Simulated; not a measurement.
Molecular dynamics, with input and output: LiRu₁₂ (part 1 of 6)

System: LiRu₁₂ (defect cell, 13 atoms in the cell).
Method: DFT PBE, scalar-relativistic, plane waves, PAW, no spin polarisation.

One setting was made poor on purpose. It belongs to a series of runs on one base structure; here: dynamics from the start. Figures and captions count atoms from 1; the log counts them from 0 in places.

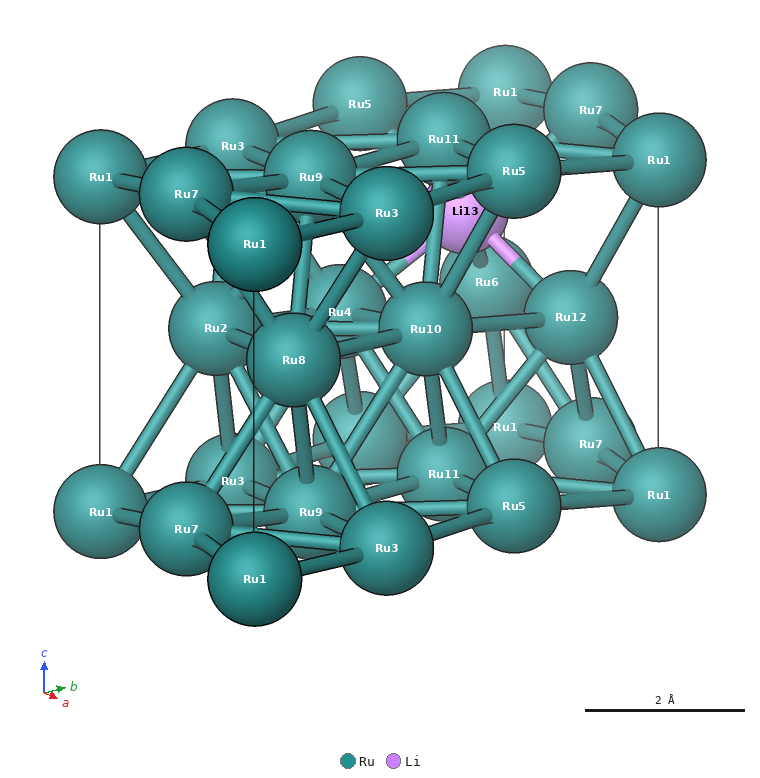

The structure as given in the input (ball-and-stick view of the cell of the calculation, seen slightly off an axis; atoms are numbered from 1 in the order of the input). An atom can appear more than once, as a periodic image.

## Input file
```yaml
accuracy: low
crystal:
  lattice:
    - [5.4, 0.0, 0.0]
    - [-4.05, 7.014806, 0.0]
    - [0.0, 0.0, 4.2768]
  atoms:
    - { symbol: Ru, position: [0.00155561, 0.0020984, -0.02003025] }
    - { symbol: Ru, position: [0.16865828, 0.22262408, 0.50509209] }
    - { symbol: Ru, position: [-0.0018138, 0.32946452, -0.010839] }
    - { symbol: Ru, position: [0.15300697, 0.53574793, 0.47340655] }
    - { symbol: Ru, position: [-0.02637033, 0.65383495, 0.02835939] }
    - { symbol: Ru, position: [0.15538114, 0.89782993, 0.47125701] }
    - { symbol: Ru, position: [0.51290104, 0.01887458, 0.02710435] }
    - { symbol: Ru, position: [0.66762581, 0.22519737, 0.51126318] }
    - { symbol: Ru, position: [0.49746582, 0.33215594, -0.00464829] }
    - { symbol: Ru, position: [0.66456292, 0.55272672, 0.52063309] }
    - { symbol: Ru, position: [0.51062782, 0.65690209, 0.0294213] }
    - { symbol: Ru, position: [0.69235851, 0.9009325, 0.47236171] }
    - { symbol: Li, position: [0.33291091, 0.77723679, 0.75030036] }
basis:
  ecutwfc: 420.0
kpoints:
  mp_grid: { grid: [3, 2, 3] }
hamiltonian:
  xc: pbe
scf:
  occupations: { method: fermi_dirac, width: 0.1 }
  lower_state_search: "off"
  max_iter: 63
md:
  timestep: 1
  n_steps: 200
  ensemble: nvt_nose_hoover
  temperature: 2400.0
  initial_velocities: zero
  seed: 891906
  nose_hoover: { tau: 100.0, chain_length: 1 }
```

Machine: 2 threads of AMD EPYC (Zen 5), 16 GiB of memory available, shared host.

Run as:
```bash
dft run input.yaml --threads 2 --pin off --max-ram 5120MiB --backend cpu --events-out ev --progress --plain --runs-dir out
```

## What the program printed
```
Warning: md: disabling space-group detection — thermal motion breaks the input geometry's symmetry, so no spatial operation reduces the k-mesh or symmetrises the density; time reversal is kept, so that k and −k are solved as one point where they differ and the mesh holds both, and exact exchange and, on two spinor components, a DFT+U term hold to it where the run has them: on two components no moment then forms, and a state that bears one, which a typed moment (crystal.atoms[].spin; refused beside efield: under a hybrid functional) reaches, can lie lower, under hf by electronvolts; crystal.symmetry.detect: false (a key that needs symmetry detection or time reversal refuses this as the deck is read) with time_reversal: false beside it drops time reversal too
Engine: dft, x86_64-unknown-linux-gnu
Pseudopotentials: kind: paw
Pseudopotential: Ru, paw, valence charge 16, recommended cutoff 420 eV (normal), Ru.paw
Pseudopotential: Li, paw, valence charge 3, recommended cutoff 420 eV (normal), Li.paw
Functional definition: PBE
  parameter kappa = 0.804
  parameter beta = 0.06672455060314922
  exchange = pbe_x(kappa = kappa, mu = beta*pi^2/3)
  correlation = pbe_c(beta = beta)
Crystal: 13 atoms, lattice volume = 162.005 Å³
Basis set: ecut = 420 eV, 3153 PW (Γ), exchange–correlation on 80×120×60 points (8 copies of the dense FFT grid, shifted against one another)
Bands: 117, of which v1, the nominal top of the filled ones, is band 98 counted from 1 (97 counted from 0)
Symmetry: 1 space group operations
k-points: 10 of 18 (time reversal used)
Non-local potential: Ru, projectors of the file, l = 0: 3, l = 1: 2, l = 2: 2, l = 3: 1
Non-local potential: Li, projectors of the file, l = 0: 3, l = 1: 2, l = 2: 1
PAW form: soft (Blöchl's): semilocal exchange-correlation on the pseudo side does not see the compensation charge
PAW one-centre angular grid: Ru, 590 points (default); XC on 64 Gauss nodes
PAW one-centre angular grid: Li, 110 points (default); XC on 64 Gauss nodes
Initial density: superposition of atomic densities (neutral atoms: chi_scale 0, normalization atom), corrected by the library's trained network
Initial wavefunctions: pseudopotential atomic-orbital guess
Functional: x = pbe(κ = 0.804, μ = 0.2195149727645171), c = pbe(β = 0.06672455060314922)
SCF iter   1: F=—  HF=-70743.630914 eV  |F-HF|=—  |Δ(HF+E_count)|=         —  Δρ=1.57e-2  dr2=4.10e-1  ethr=1.77e-3  ⟨swp⟩=5.2  Hψ=3697  notcnv=0  defer=2
preconditioner: auto → Kerker (q_TF=auto, 2.814 Å⁻¹)  [metal: Δε(μ)=0.055 eV  Ē_g=5.136 eV  σ=0.100 eV  W_gap=0.14  n_scr=64 (ndim 8)  ℏωp=28.7 eV  f_vac=0.000  D(μ)=9.45/eV (n_scr^D=100)]
SCF iter   2: F=—  HF=-70743.618028 eV  |F-HF|=—  |Δ(HF+E_count)|=   1.29e-2  Δρ=8.20e-3  dr2=1.16e-1  ethr=2.10e-4  ⟨swp⟩=1.0  Hψ=1350  notcnv=0  defer=2
SCF iter   3: F=—  HF=-70743.612894 eV  |F-HF|=—  |Δ(HF+E_count)|=   5.13e-3  Δρ=9.81e-4  dr2=2.49e-3  ethr=5.95e-5  ⟨swp⟩=1.0  Hψ=1168  notcnv=0  defer=2
SCF iter   4: F=—  HF=-70743.612658 eV  |F-HF|=—  |Δ(HF+E_count)|=   2.36e-4  Δρ=2.39e-4  dr2=1.56e-4  ethr=1.28e-6  ⟨swp⟩=2.0  Hψ=2104  notcnv=0  defer=2
SCF iter   5: F=—  HF=-70743.612639 eV  |F-HF|=—  |Δ(HF+E_count)|=   1.89e-5  Δρ=7.62e-5  dr2=1.60e-5  ethr=8.02e-8  ⟨swp⟩=2.1  Hψ=1591  notcnv=0  defer=2
SCF iter   6: F=—  HF=-70743.612889 eV  |F-HF|=—  |Δ(HF+E_count)|=   2.50e-4  Δρ=2.07e-5  dr2=9.69e-7  ethr=8.19e-9  ⟨swp⟩=2.0  Hψ=1639  notcnv=0  defer=2
SCF iter   7: F=—  HF=-70743.612889 eV  |F-HF|=—  |Δ(HF+E_count)|=   1.13e-8  Δρ=6.15e-6  dr2=5.25e-8  ethr=4.97e-10  ⟨swp⟩=2.1  Hψ=2049  notcnv=0  defer=2
SCF iter   8: F=-70743.612889 eV  HF=-70743.612889 eV  |F-HF|=2.12e-9  |Δ(HF+E_count)|=  2.47e-10  Δρ=1.05e-6  dr2=3.19e-9  ethr=6.67e-12  ⟨swp⟩=4.0  Hψ=4080  notcnv=0
SCF 1 converged in 8 iterations: F = -70743.612889 eV  dr2 = 3.19e-9
  greatest PAW one-centre occupation: 1.002 electrons in one spin orbital (limit 2), on the Li atom at site 12 (counted from 0), in its partial waves of l = 0
md step     0: t =     0.00 fs  T =     0.0 K  F+E_penalty+E_count = -70743.61288899 eV  E_kin = 0.000000 eV  conserved = -70743.61288899 eV  (8 SCF iters)
Initial density: handed on by an earlier stage of this run
Initial wavefunctions: those handed on with the density
iter 1 solved again at ethr=2.15e-12 eV; its pass at ethr=3.10e-3 eV (dr2=4.20e-9 eV) is discarded
SCF iter   1: F=—  HF=-70743.612866 eV  |F-HF|=—  |Δ(HF+E_count)|=         —  Δρ=1.41e-6  dr2=4.24e-9  ethr=2.15e-12  ⟨swp⟩=2.0  Hψ=4392  notcnv=0
preconditioner: auto → Kerker (q_TF=auto, 2.814 Å⁻¹)  [metal: Δε(μ)=0.055 eV  Ē_g=5.128 eV  σ=0.100 eV  W_gap=0.14  n_scr=64 (ndim 8)  ℏωp=28.7 eV  f_vac=0.000  D(μ)=9.45/eV (n_scr^D=100)]
iter 2 did not close the SCF: its close was put off for the readings that it lacked (scf_convergence_deferred on its scf_iter line)
SCF iter   2: F=-70743.612889 eV  HF=-70743.612889 eV  |F-HF|=1.31e-9  |Δ(HF+E_count)|=   2.25e-5  Δρ=7.83e-7  dr2=1.84e-9  ethr=2.15e-12  ⟨swp⟩=2.0  Hψ=2207  notcnv=0
iter 3 did not close the SCF: its close was put off for the readings that it lacked (scf_convergence_deferred on its scf_iter line)
SCF iter   3: F=-70743.612889 eV  HF=-70743.612889 eV  |F-HF|=1.60e-10  |Δ(HF+E_count)|=  1.31e-10  Δρ=3.41e-7  dr2=2.29e-10  ethr=1.00e-12  ⟨swp⟩=1.5  Hψ=1214  notcnv=0
iter 4 did not close the SCF: its close was put off for the readings that it lacked (scf_convergence_deferred on its scf_iter line)
SCF iter   4: F=-70743.612889 eV  HF=-70743.612889 eV  |F-HF|=2.91e-11  |Δ(HF+E_count)|=  2.91e-11  Δρ=2.33e-7  dr2=3.08e-11  ethr=1.00e-12  ⟨swp⟩=1.0  Hψ=1170  notcnv=0
iter 5 did not close the SCF: its close was put off for the readings that it lacked (scf_convergence_deferred on its scf_iter line)
SCF iter   5: F=-70743.612889 eV  HF=-70743.612889 eV  |F-HF|=0.00e0  |Δ(HF+E_count)|=  2.91e-11  Δρ=4.69e-8  dr2=1.14e-12  ethr=1.00e-12  ⟨swp⟩=1.0  Hψ=1170  notcnv=0
SCF iter   6: F=-70743.612889 eV  HF=-70743.612889 eV  |F-HF|=0.00e0  |Δ(HF+E_count)|=  2.91e-11  Δρ=2.12e-8  dr2=1.81e-13  ethr=1.00e-12  ⟨swp⟩=1.0  Hψ=2380  notcnv=0
SCF 2 converged in 6 iterations: F = -70743.612889 eV  dr2 = 1.81e-13
md step     1: t =     1.00 fs  T =     0.0 K  F+E_penalty+E_count = -70743.61288902 eV  E_kin = 0.000000 eV  conserved = -70743.61288899 eV  (6 SCF iters)
[... from here on the SCF iterations and repeated set-up lines of each step are left out, up to the last step ...]
md step     2: t =     2.00 fs  T =     0.0 K  F+E_penalty+E_count = -70743.61288910 eV  E_kin = 0.000000 eV  conserved = -70743.61288899 eV  (6 SCF iters)
md step     3: t =     3.00 fs  T =     0.0 K  F+E_penalty+E_count = -70743.61288922 eV  E_kin = 0.000000 eV  conserved = -70743.61288899 eV  (6 SCF iters)
md step     4: t =     4.00 fs  T =     0.0 K  F+E_penalty+E_count = -70743.61288939 eV  E_kin = 0.000000 eV  conserved = -70743.61288900 eV  (6 SCF iters)
md step     5: t =     5.00 fs  T =     0.0 K  F+E_penalty+E_count = -70743.61288959 eV  E_kin = 0.000001 eV  conserved = -70743.61288900 eV  (2 SCF iters)
md step     6: t =     6.00 fs  T =     0.0 K  F+E_penalty+E_count = -70743.61288983 eV  E_kin = 0.000001 eV  conserved = -70743.61288900 eV  (2 SCF iters)
md step     7: t =     7.00 fs  T =     0.0 K  F+E_penalty+E_count = -70743.61289008 eV  E_kin = 0.000001 eV  conserved = -70743.61288900 eV  (2 SCF iters)
md step     8: t =     8.00 fs  T =     0.0 K  F+E_penalty+E_count = -70743.61289036 eV  E_kin = 0.000001 eV  conserved = -70743.61288900 eV  (2 SCF iters)
md step     9: t =     9.00 fs  T =     0.0 K  F+E_penalty+E_count = -70743.61289064 eV  E_kin = 0.000002 eV  conserved = -70743.61288900 eV  (2 SCF iters)
md step    10: t =    10.00 fs  T =     0.0 K  F+E_penalty+E_count = -70743.61289093 eV  E_kin = 0.000002 eV  conserved = -70743.61288900 eV  (7 SCF iters)
md step    11: t =    11.00 fs  T =     0.0 K  F+E_penalty+E_count = -70743.61289122 eV  E_kin = 0.000002 eV  conserved = -70743.61288900 eV  (2 SCF iters)
md step    12: t =    12.00 fs  T =     0.0 K  F+E_penalty+E_count = -70743.61289150 eV  E_kin = 0.000003 eV  conserved = -70743.61288900 eV  (2 SCF iters)
md step    13: t =    13.00 fs  T =     0.0 K  F+E_penalty+E_count = -70743.61289178 eV  E_kin = 0.000003 eV  conserved = -70743.61288900 eV  (2 SCF iters)
md step    14: t =    14.00 fs  T =     0.0 K  F+E_penalty+E_count = -70743.61289206 eV  E_kin = 0.000003 eV  conserved = -70743.61288900 eV  (2 SCF iters)
md step    15: t =    15.00 fs  T =     0.0 K  F+E_penalty+E_count = -70743.61289233 eV  E_kin = 0.000003 eV  conserved = -70743.61288900 eV  (2 SCF iters)
md step    16: t =    16.00 fs  T =     0.0 K  F+E_penalty+E_count = -70743.61289261 eV  E_kin = 0.000004 eV  conserved = -70743.61288900 eV  (2 SCF iters)
md step    17: t =    17.00 fs  T =     0.0 K  F+E_penalty+E_count = -70743.61289288 eV  E_kin = 0.000004 eV  conserved = -70743.61288900 eV  (2 SCF iters)
md step    18: t =    18.00 fs  T =     0.0 K  F+E_penalty+E_count = -70743.61289317 eV  E_kin = 0.000004 eV  conserved = -70743.61288900 eV  (2 SCF iters)
md step    19: t =    19.00 fs  T =     0.0 K  F+E_penalty+E_count = -70743.61289347 eV  E_kin = 0.000005 eV  conserved = -70743.61288900 eV  (2 SCF iters)
md step    20: t =    20.00 fs  T =     0.0 K  F+E_penalty+E_count = -70743.61289377 eV  E_kin = 0.000005 eV  conserved = -70743.61288900 eV  (6 SCF iters)
md step    21: t =    21.00 fs  T =     0.0 K  F+E_penalty+E_count = -70743.61289410 eV  E_kin = 0.000005 eV  conserved = -70743.61288900 eV  (2 SCF iters)
md step    22: t =    22.00 fs  T =     0.0 K  F+E_penalty+E_count = -70743.61289443 eV  E_kin = 0.000006 eV  conserved = -70743.61288900 eV  (2 SCF iters)
md step    23: t =    23.00 fs  T =     0.0 K  F+E_penalty+E_count = -70743.61289478 eV  E_kin = 0.000006 eV  conserved = -70743.61288900 eV  (2 SCF iters)
md step    24: t =    24.00 fs  T =     0.0 K  F+E_penalty+E_count = -70743.61289514 eV  E_kin = 0.000006 eV  conserved = -70743.61288900 eV  (2 SCF iters)
md step    25: t =    25.00 fs  T =     0.0 K  F+E_penalty+E_count = -70743.61289550 eV  E_kin = 0.000007 eV  conserved = -70743.61288900 eV  (2 SCF iters)
md step    26: t =    26.00 fs  T =     0.0 K  F+E_penalty+E_count = -70743.61289586 eV  E_kin = 0.000007 eV  conserved = -70743.61288900 eV  (2 SCF iters)
md step    27: t =    27.00 fs  T =     0.0 K  F+E_penalty+E_count = -70743.61289621 eV  E_kin = 0.000008 eV  conserved = -70743.61288900 eV  (2 SCF iters)
md step    28: t =    28.00 fs  T =     0.0 K  F+E_penalty+E_count = -70743.61289654 eV  E_kin = 0.000008 eV  conserved = -70743.61288900 eV  (2 SCF iters)
md step    29: t =    29.00 fs  T =     0.0 K  F+E_penalty+E_count = -70743.61289685 eV  E_kin = 0.000008 eV  conserved = -70743.61288900 eV  (2 SCF iters)
md step    30: t =    30.00 fs  T =     0.0 K  F+E_penalty+E_count = -70743.61289712 eV  E_kin = 0.000009 eV  conserved = -70743.61288900 eV  (7 SCF iters)
md step    31: t =    31.00 fs  T =     0.0 K  F+E_penalty+E_count = -70743.61289736 eV  E_kin = 0.000009 eV  conserved = -70743.61288900 eV  (2 SCF iters)
md step    32: t =    32.00 fs  T =     0.0 K  F+E_penalty+E_count = -70743.61289755 eV  E_kin = 0.000009 eV  conserved = -70743.61288900 eV  (2 SCF iters)
md step    33: t =    33.00 fs  T =     0.0 K  F+E_penalty+E_count = -70743.61289769 eV  E_kin = 0.000009 eV  conserved = -70743.61288900 eV  (2 SCF iters)
md step    34: t =    34.00 fs  T =     0.0 K  F+E_penalty+E_count = -70743.61289779 eV  E_kin = 0.000009 eV  conserved = -70743.61288900 eV  (2 SCF iters)
md step    35: t =    35.00 fs  T =     0.0 K  F+E_penalty+E_count = -70743.61289784 eV  E_kin = 0.000010 eV  conserved = -70743.61288900 eV  (2 SCF iters)
md step    36: t =    36.00 fs  T =     0.0 K  F+E_penalty+E_count = -70743.61289785 eV  E_kin = 0.000010 eV  conserved = -70743.61288900 eV  (2 SCF iters)
md step    37: t =    37.00 fs  T =     0.0 K  F+E_penalty+E_count = -70743.61289782 eV  E_kin = 0.000010 eV  conserved = -70743.61288900 eV  (2 SCF iters)
md step    38: t =    38.00 fs  T =     0.0 K  F+E_penalty+E_count = -70743.61289775 eV  E_kin = 0.000010 eV  conserved = -70743.61288900 eV  (2 SCF iters)
md step    39: t =    39.00 fs  T =     0.0 K  F+E_penalty+E_count = -70743.61289766 eV  E_kin = 0.000010 eV  conserved = -70743.61288900 eV  (2 SCF iters)
md step    40: t =    40.00 fs  T =     0.0 K  F+E_penalty+E_count = -70743.61289755 eV  E_kin = 0.000010 eV  conserved = -70743.61288900 eV  (6 SCF iters)
md step    41: t =    41.00 fs  T =     0.0 K  F+E_penalty+E_count = -70743.61289743 eV  E_kin = 0.000010 eV  conserved = -70743.61288900 eV  (2 SCF iters)
md step    42: t =    42.00 fs  T =     0.0 K  F+E_penalty+E_count = -70743.61289730 eV  E_kin = 0.000010 eV  conserved = -70743.61288899 eV  (2 SCF iters)
md step    43: t =    43.00 fs  T =     0.0 K  F+E_penalty+E_count = -70743.61289716 eV  E_kin = 0.000010 eV  conserved = -70743.61288899 eV  (2 SCF iters)
md step    44: t =    44.00 fs  T =     0.0 K  F+E_penalty+E_count = -70743.61289703 eV  E_kin = 0.000009 eV  conserved = -70743.61288899 eV  (2 SCF iters)
md step    45: t =    45.00 fs  T =     0.0 K  F+E_penalty+E_count = -70743.61289690 eV  E_kin = 0.000009 eV  conserved = -70743.61288899 eV  (2 SCF iters)
md step    46: t =    46.00 fs  T =     0.0 K  F+E_penalty+E_count = -70743.61289677 eV  E_kin = 0.000009 eV  conserved = -70743.61288899 eV  (2 SCF iters)
md step    47: t =    47.00 fs  T =     0.0 K  F+E_penalty+E_count = -70743.61289664 eV  E_kin = 0.000009 eV  conserved = -70743.61288899 eV  (2 SCF iters)
md step    48: t =    48.00 fs  T =     0.0 K  F+E_penalty+E_count = -70743.61289651 eV  E_kin = 0.000009 eV  conserved = -70743.61288900 eV  (2 SCF iters)
md step    49: t =    49.00 fs  T =     0.0 K  F+E_penalty+E_count = -70743.61289638 eV  E_kin = 0.000009 eV  conserved = -70743.61288900 eV  (2 SCF iters)
md step    50: t =    50.00 fs  T =     0.0 K  F+E_penalty+E_count = -70743.61289623 eV  E_kin = 0.000009 eV  conserved = -70743.61288900 eV  (7 SCF iters)
md step    51: t =    51.00 fs  T =     0.0 K  F+E_penalty+E_count = -70743.61289607 eV  E_kin = 0.000009 eV  conserved = -70743.61288900 eV  (2 SCF iters)
md step    52: t =    52.00 fs  T =     0.0 K  F+E_penalty+E_count = -70743.61289589 eV  E_kin = 0.000009 eV  conserved = -70743.61288899 eV  (2 SCF iters)
md step    53: t =    53.00 fs  T =     0.0 K  F+E_penalty+E_count = -70743.61289569 eV  E_kin = 0.000009 eV  conserved = -70743.61288899 eV  (2 SCF iters)
md step    54: t =    54.00 fs  T =     0.0 K  F+E_penalty+E_count = -70743.61289546 eV  E_kin = 0.000009 eV  conserved = -70743.61288899 eV  (2 SCF iters)
md step    55: t =    55.00 fs  T =     0.0 K  F+E_penalty+E_count = -70743.61289521 eV  E_kin = 0.000009 eV  conserved = -70743.61288899 eV  (2 SCF iters)
md step    56: t =    56.00 fs  T =     0.0 K  F+E_penalty+E_count = -70743.61289494 eV  E_kin = 0.000008 eV  conserved = -70743.61288899 eV  (2 SCF iters)
md step    57: t =    57.00 fs  T =     0.0 K  F+E_penalty+E_count = -70743.61289466 eV  E_kin = 0.000008 eV  conserved = -70743.61288900 eV  (2 SCF iters)
md step    58: t =    58.00 fs  T =     0.0 K  F+E_penalty+E_count = -70743.61289436 eV  E_kin = 0.000008 eV  conserved = -70743.61288900 eV  (2 SCF iters)
md step    59: t =    59.00 fs  T =     0.0 K  F+E_penalty+E_count = -70743.61289405 eV  E_kin = 0.000008 eV  conserved = -70743.61288899 eV  (2 SCF iters)
md step    60: t =    60.00 fs  T =     0.0 K  F+E_penalty+E_count = -70743.61289375 eV  E_kin = 0.000008 eV  conserved = -70743.61288899 eV  (7 SCF iters)
md step    61: t =    61.00 fs  T =     0.0 K  F+E_penalty+E_count = -70743.61289345 eV  E_kin = 0.000007 eV  conserved = -70743.61288899 eV  (2 SCF iters)
md step    62: t =    62.00 fs  T =     0.0 K  F+E_penalty+E_count = -70743.61289318 eV  E_kin = 0.000007 eV  conserved = -70743.61288899 eV  (2 SCF iters)
md step    63: t =    63.00 fs  T =     0.0 K  F+E_penalty+E_count = -70743.61289293 eV  E_kin = 0.000007 eV  conserved = -70743.61288899 eV  (2 SCF iters)
md step    64: t =    64.00 fs  T =     0.0 K  F+E_penalty+E_count = -70743.61289271 eV  E_kin = 0.000007 eV  conserved = -70743.61288899 eV  (2 SCF iters)
md step    65: t =    65.00 fs  T =     0.0 K  F+E_penalty+E_count = -70743.61289252 eV  E_kin = 0.000007 eV  conserved = -70743.61288899 eV  (2 SCF iters)
md step    66: t =    66.00 fs  T =     0.0 K  F+E_penalty+E_count = -70743.61289237 eV  E_kin = 0.000007 eV  conserved = -70743.61288899 eV  (2 SCF iters)
md step    67: t =    67.00 fs  T =     0.0 K  F+E_penalty+E_count = -70743.61289227 eV  E_kin = 0.000007 eV  conserved = -70743.61288899 eV  (2 SCF iters)
md step    68: t =    68.00 fs  T =     0.0 K  F+E_penalty+E_count = -70743.61289219 eV  E_kin = 0.000007 eV  conserved = -70743.61288899 eV  (2 SCF iters)
md step    69: t =    69.00 fs  T =     0.0 K  F+E_penalty+E_count = -70743.61289215 eV  E_kin = 0.000007 eV  conserved = -70743.61288899 eV  (2 SCF iters)
md step    70: t =    70.00 fs  T =     0.0 K  F+E_penalty+E_count = -70743.61289214 eV  E_kin = 0.000007 eV  conserved = -70743.61288899 eV  (7 SCF iters)
md step    71: t =    71.00 fs  T =     0.0 K  F+E_penalty+E_count = -70743.61289215 eV  E_kin = 0.000007 eV  conserved = -70743.61288899 eV  (2 SCF iters)
md step    72: t =    72.00 fs  T =     0.0 K  F+E_penalty+E_count = -70743.61289217 eV  E_kin = 0.000007 eV  conserved = -70743.61288898 eV  (2 SCF iters)
md step    73: t =    73.00 fs  T =     0.0 K  F+E_penalty+E_count = -70743.61289219 eV  E_kin = 0.000007 eV  conserved = -70743.61288898 eV  (2 SCF iters)
md step    74: t =    74.00 fs  T =     0.0 K  F+E_penalty+E_count = -70743.61289223 eV  E_kin = 0.000007 eV  conserved = -70743.61288899 eV  (2 SCF iters)
md step    75: t =    75.00 fs  T =     0.0 K  F+E_penalty+E_count = -70743.61289225 eV  E_kin = 0.000008 eV  conserved = -70743.61288899 eV  (2 SCF iters)
md step    76: t =    76.00 fs  T =     0.0 K  F+E_penalty+E_count = -70743.61289226 eV  E_kin = 0.000008 eV  conserved = -70743.61288899 eV  (2 SCF iters)
md step    77: t =    77.00 fs  T =     0.0 K  F+E_penalty+E_count = -70743.61289225 eV  E_kin = 0.000008 eV  conserved = -70743.61288899 eV  (2 SCF iters)
md step    78: t =    78.00 fs  T =     0.0 K  F+E_penalty+E_count = -70743.61289223 eV  E_kin = 0.000008 eV  conserved = -70743.61288899 eV  (2 SCF iters)
```

The PBE dynamics run behind this (13 atoms in its input) took 4.3 min on 2 threads of AMD EPYC 9R45 (Zen 5). The machine was shared, and the program was a development build.
